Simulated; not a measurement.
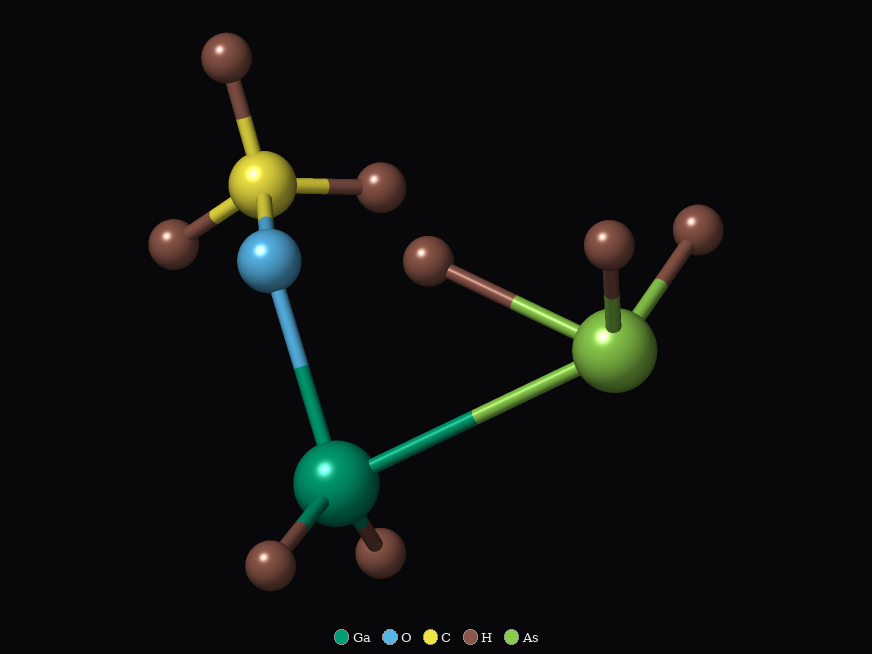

Sticks follow a distance rule. Harmonic vibrations computed with RKS PBE0-D4/def2-TZVP at a stationary point of the same level.

Q: How many imaginary frequencies does it have?

A: A first-order saddle point: one imaginary frequency, 1002i cm⁻¹.

Q: How many vibrational modes are there, and where do they lie?

A: 30 modes: 1002i, 78, 117, 141, 173, 193, 214, 360, 456, 477, 497, 546, 668, 709, 975, 1073, 1101, 1186, 1192, 1302, 1478, 1486, 1497, 2001, 2027, 2255, 2278, 2997, 3067, 3105 cm⁻¹.

A run of the PBE0-D4/def2-TZVP vibrational analysis behind this (12 atoms in its input) took 2.7 min of wall time on 8 threads of Arm Neoverse V2. The host was shared, so the time is rough. The program was a development build.
